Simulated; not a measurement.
**Single-point calculation, with input and output: Sn3GeO4**

Sn3GeO4 (P4mm, 8 atoms in the cell), computed with DFT PBE, scalar-relativistic, plane waves, PAW, no spin polarisation.

The structure was made by a generator, so it may or may not be a known phase.

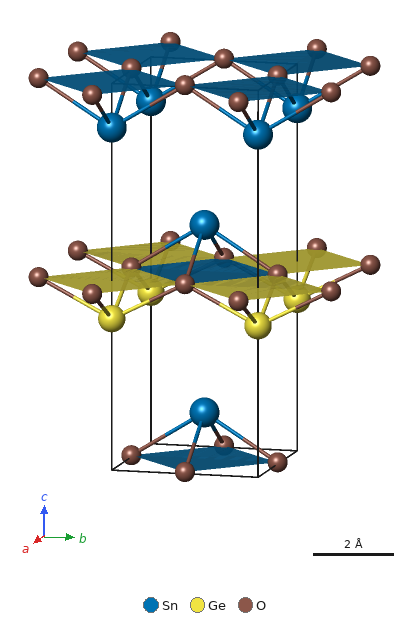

**Figure 1.** The structure as given in the input (polyhedral view of the cell of the calculation, seen slightly off an axis; polyhedra are completed across the faces of the cell).

### Input file
```yaml
crystal:
  lattice:
    - [3.8105635448, 0.0, 0.0]
    - [0.0, 3.8105635448, 0.0]
    - [0.0, 0.0, 9.8978660358]
  atoms:
    - { symbol: Sn, position: [0.5, 0.5, 0.1243018444] }
    - { symbol: Sn, position: [0.5, 0.5, 0.6092243121] }
    - { symbol: Sn, position: [0.0, 0.0, 0.8857504566] }
    - { symbol: Ge, position: [0.0, 0.0, 0.3918134065] }
    - { symbol: O, position: [0.0, 0.5, 0.0045116333] }
    - { symbol: O, position: [0.0, 0.5, 0.4899433569] }
    - { symbol: O, position: [0.5, 0.0, 0.0045116333] }
    - { symbol: O, position: [0.5, 0.0, 0.4899433569] }
basis:
  ecutwfc: 420
kpoints:
  mp_grid: { grid: [4, 4, 2] }
hamiltonian:
  xc: pbe
scf:
  occupations: { method: gaussian, width: 0.1 }
  lower_state_search: "off"
output:
  forces: true
  stress: true
  eigenvalues: true
```

Launched with:
```bash
dft run input.yaml --threads 1 --pin off --max-ram 2560MiB --backend cpu --events-out ev --progress --plain --runs-dir out
```

### The program's output
```
Engine: dft, aarch64-unknown-linux-gnu
Pseudopotentials: kind: paw
Pseudopotential: Sn, paw, valence charge 14, recommended cutoff 420 eV (normal), Sn.paw
Pseudopotential: Ge, paw, valence charge 14, recommended cutoff 420 eV (normal), Ge.paw
Pseudopotential: O, paw, valence charge 6, recommended cutoff 420 eV (normal), O.paw
Functional definition: PBE
  parameter kappa = 0.804
  parameter beta = 0.06672455060314922
  exchange = pbe_x(kappa = kappa, mu = beta*pi^2/3)
  correlation = pbe_c(beta = beta)
Crystal: 8 atoms, lattice volume = 143.721 Å³
Basis set: ecut = 420 eV, 2777 PW (Γ), exchange–correlation on 54×54×144 points (8 copies of the dense FFT grid, shifted against one another)
Bands: 48, of which v1, the nominal top of the filled ones, is band 40 counted from 1 (39 counted from 0)
Symmetry: 8 space group operations
Space group: P4mm (ITA 99), of the structure as read, at distance tolerance 5.2e-5 Å
k-points: 12 of 32
Non-local potential: Sn, projectors of the file, l = 0: 2, l = 1: 2, l = 2: 2, l = 3: 2
Non-local potential: Ge, projectors of the file, l = 0: 2, l = 1: 2, l = 2: 3, l = 3: 1
Non-local potential: O, projectors of the file, l = 0: 2, l = 1: 2, l = 2: 1
PAW form: soft (Blöchl's): semilocal exchange-correlation on the pseudo side does not see the compensation charge
PAW one-centre angular grid: Sn, 590 points (default); XC on 64 Gauss nodes
PAW one-centre angular grid: Ge, 590 points (default); XC on 64 Gauss nodes
PAW one-centre angular grid: O, 110 points (default); XC on 64 Gauss nodes
Initial density: superposition of atomic densities (neutral atoms: chi_scale 0, normalization atom), corrected by the library's trained network
Initial wavefunctions: pseudopotential atomic-orbital guess
Functional: x = pbe(κ = 0.804, μ = 0.2195149727645171), c = pbe(β = 0.06672455060314922)
SCF iter   1: F=—  HF=-24637.051507 eV  |F-HF|=—  |Δ(HF+E_count)|=         —  Δρ=1.73e-3  dr2=5.83e-3  ethr=1.77e-3  ⟨swp⟩=5.9  Hψ=2321  notcnv=0
preconditioner: auto → Resta (q_TF=auto, 2.474 Å⁻¹)  ε∞=3.3  [insulator: Δε(μ)=0.928 eV  Ē_g=18.412 eV  σ=0.100 eV  W_gap=1.00  n_scr=38 (ndim 8)  ℏωp=27.7 eV  f_vac=0.033  D(μ)=0.00/eV (n_scr^D=0)  ε∞_Penn≈3.3]
SCF iter   2: F=—  HF=-24637.051613 eV  |F-HF|=—  |Δ(HF+E_count)|=   1.07e-4  Δρ=1.03e-3  dr2=1.29e-3  ethr=7.28e-6  ⟨swp⟩=2.0  Hψ=1151  notcnv=0
SCF iter   3: F=—  HF=-24637.052329 eV  |F-HF|=—  |Δ(HF+E_count)|=   7.16e-4  Δρ=4.34e-4  dr2=2.12e-4  ethr=1.62e-6  ⟨swp⟩=2.0  Hψ=1022  notcnv=0
automatic band count: iteration 3 solves 47 bands in place of 48: the levels show a gap, and the empty bands left out lie too high to hold charge; the band table lists the bands solved (type scf.n_extra_bands for more)
SCF iter   4: F=—  HF=-24637.052326 eV  |F-HF|=—  |Δ(HF+E_count)|=   3.46e-6  Δρ=1.62e-4  dr2=3.86e-5  ethr=2.64e-7  ⟨swp⟩=2.0  Hψ=1022  notcnv=0
SCF iter   5: F=—  HF=-24637.052381 eV  |F-HF|=—  |Δ(HF+E_count)|=   5.56e-5  Δρ=7.20e-5  dr2=8.18e-6  ethr=4.82e-8  ⟨swp⟩=2.0  Hψ=764  notcnv=0
SCF iter   6: F=—  HF=-24637.052383 eV  |F-HF|=—  |Δ(HF+E_count)|=   1.80e-6  Δρ=3.26e-5  dr2=1.27e-6  ethr=1.02e-8  ⟨swp⟩=2.0  Hψ=760  notcnv=0
SCF iter   7: F=—  HF=-24637.052384 eV  |F-HF|=—  |Δ(HF+E_count)|=   7.83e-7  Δρ=1.35e-5  dr2=2.41e-7  ethr=1.59e-9  ⟨swp⟩=2.0  Hψ=760  notcnv=0
SCF iter   8: F=-24637.052384 eV  HF=-24637.052384 eV  |F-HF|=1.62e-8  |Δ(HF+E_count)|=   8.09e-8  Δρ=5.95e-6  dr2=5.93e-8  ethr=1.25e-10  ⟨swp⟩=9.0  Hψ=2236  notcnv=0
SCF 1 converged in 8 iterations: F = -24637.052384 eV  dr2 = 5.93e-8
  greatest PAW one-centre occupation: 0.999 electrons in one spin orbital (limit 2), on the Ge atom at site 3 (counted from 0), in its partial waves of l = 2
```

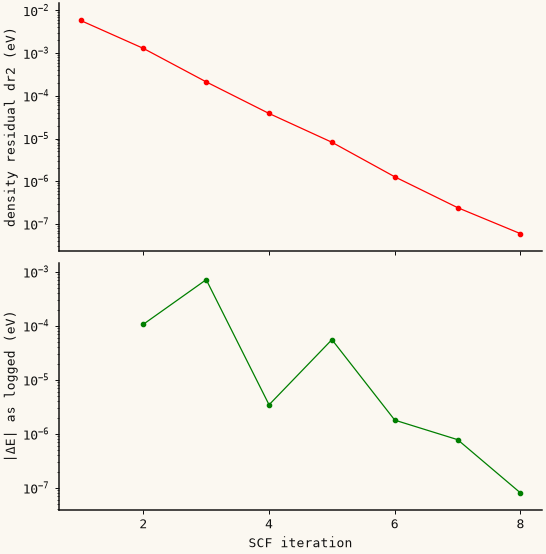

**Figure 2.** Convergence of the self-consistent field: density residual dr2 and size of the energy change against the SCF iteration. The residual falls at every step.

```
SCF converged after 8 iterations
Free energy (F): -24637.052384 eV
Harris-Foulkes:  -24637.052384 eV  (|F-HF|=1.62e-8)
Internal energy: -24637.052384 eV  (E = F + TS)
E sigma→0 (E₀):  -24637.052384 eV
Fermi energy:    8.753223 eV
--- Per-component energies (eV) ---
  E_band       = -493.294864
  E_kinetic    = 1367.242032
  E_local      = -7223.678794  (includes V_loc(G=0)·N_el)
  E_nonlocal   = 510.739793
  E_hartree    = 3546.046232
  E_xc         = -1517.280215
  E_vxc        = -727.373504  (∫ρ·V_xc dr)
  E_paw        = -15056.264965  (= ΣΔE_a)
  E_vpaw       = -1512.330746  (= ΣTr[D̂ρ^β])
  E_aug_tail   = 0.009853  (compensation charges beyond the density's cutoff)
  E_ewald      = -6263.866320
  E_smearing   = -0.000000  (= −TS)
  E_closure    = 0.000000  (closes the sum)
  Σ components = -24637.052384   (vs F -24637.052384, Δ=0.00e0)
--- Forces (eV/Å), atoms counted from 1 ---
  atom   1  Sn    -0.00000000     0.00000000    -0.00740482
  atom   2  Sn     0.00000000     0.00000000    -0.00166129
  atom   3  Sn    -0.00000000     0.00000000     0.01233794
  atom   4  Ge     0.00000000     0.00000000    -0.01400460
  atom   5  O     -0.00000000     0.00000000    -0.00274507
  atom   6  O      0.00000000     0.00000000     0.00810688
  atom   7  O      0.00000000     0.00000000    -0.00274507
  atom   8  O      0.00000000     0.00000000     0.00810688
  max |Σ_I F_I| component: 9.15e-6 eV/Å
--- Stress (GPa, compression-positive) ---
        0.055784       0.000000      -0.000000
        0.000000       0.055784       0.000000
       -0.000000       0.000000       0.105114
  P = ⅓ Tr σ = 0.0722 GPa (0.722 kbar)
--- Band table (eV; the first three rows and the last of 12) ---
  k-point 0: bands = ["-16.2628", "-16.2025", "-16.1903", "-16.1903", "-16.1777", "-13.1056", "-12.9463", "-12.7411", "-12.7021", "-12.7021", "-12.6859", "-12.6795", "-12.6679", "-12.6679", "-12.6569", "-12.6501", "-12.6460", "-12.6235", "-12.6159", "-12.6159", "-11.3086", "-11.1788", "-8.8782", "-8.6471", "-0.2001", "1.0247", "2.3329", "2.4328", "2.4328", "2.8439", "2.8439", "5.0600", "5.3867", "5.4501", "5.6249", "5.6249", "5.8474", "5.8474", "6.7663", "8.2974", "10.0674", "10.8697", "11.9792", "11.9792", "12.3116", "12.8813", "13.6875"]
  k-point 1: bands = ["-16.2628", "-16.2025", "-16.1903", "-16.1903", "-16.1777", "-13.1056", "-12.9463", "-12.7411", "-12.7024", "-12.7024", "-12.6859", "-12.6795", "-12.6676", "-12.6676", "-12.6568", "-12.6501", "-12.6463", "-12.6234", "-12.6161", "-12.6161", "-11.3073", "-11.1801", "-8.8782", "-8.6471", "0.1379", "0.3372", "2.4361", "2.4361", "2.8394", "2.8394", "3.4607", "3.8545", "5.4043", "5.4321", "5.6248", "5.6248", "5.8469", "5.8469", "7.4829", "8.2025", "9.8695", "10.6663", "12.4497", "12.4497", "12.5086", "12.5721", "12.5721"]
  k-point 2: bands = ["-16.2524", "-16.2041", "-16.2006", "-16.1901", "-16.1738", "-13.0785", "-12.9165", "-12.8078", "-12.7658", "-12.7068", "-12.7001", "-12.6971", "-12.6970", "-12.6879", "-12.6679", "-12.6426", "-12.6377", "-12.6258", "-12.6181", "-12.6064", "-10.9087", "-10.7183", "-9.1897", "-8.9439", "0.0669", "0.8742", "2.1177", "2.6534", "2.8115", "2.9921", "3.1741", "3.2249", "4.8488", "4.8871", "5.0860", "5.3318", "5.4009", "6.9077", "6.9951", "8.1822", "10.3072", "10.9955", "11.8594", "12.1563", "12.5897", "13.1109", "13.9061"]
  k-point 11: bands = ["-16.2123", "-16.2123", "-16.2094", "-16.2093", "-16.1672", "-13.0437", "-13.0437", "-12.8537", "-12.8537", "-12.7178", "-12.7073", "-12.7041", "-12.6809", "-12.6702", "-12.6668", "-12.6106", "-12.6106", "-12.6053", "-12.5963", "-12.5933", "-9.7811", "-9.7811", "-9.5167", "-9.5167", "-1.1222", "-0.0174", "0.0046", "0.0386", "3.6022", "3.6022", "3.6644", "3.6644", "6.1660", "6.2472", "6.4660", "6.4904", "6.5015", "6.5277", "6.5654", "6.6705", "9.8594", "9.8594", "10.1632", "10.1632", "13.5491", "13.8039", "13.8092"]
```

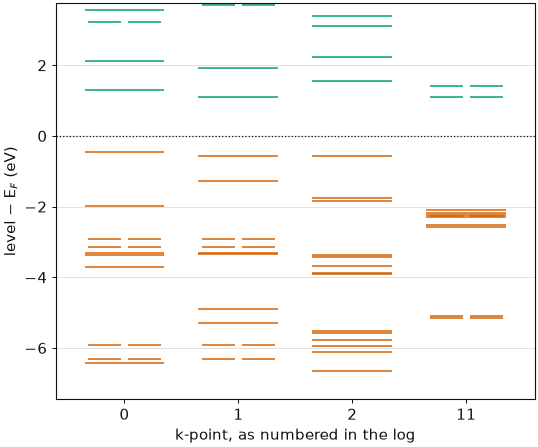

**Figure 3.** Kohn–Sham levels near the Fermi level (dotted) at the few k-points that the log prints; levels within 0.02 eV of each other stand side by side. Among these points the highest filled and lowest empty levels are 1.56 eV apart; the gap on the full mesh, 0.92 eV, has an edge at a point that isn't printed.

### Summary

```tsv
quantity	value
outcome	converged
space group (tolerance 0.01 Å)	P4mm (99)
electrons treated	80
free energy	−24637.0524 eV
Fermi energy	8.753 eV
gap on the k-point mesh	0.92 eV
pressure	0.07 GPa
largest force (length of the vector)	0.014 eV/Å
hardware	1 thread of Arm Neoverse V2, 128 GiB of memory available, shared host
wall time	7 s
peak memory	0.37 GiB
```
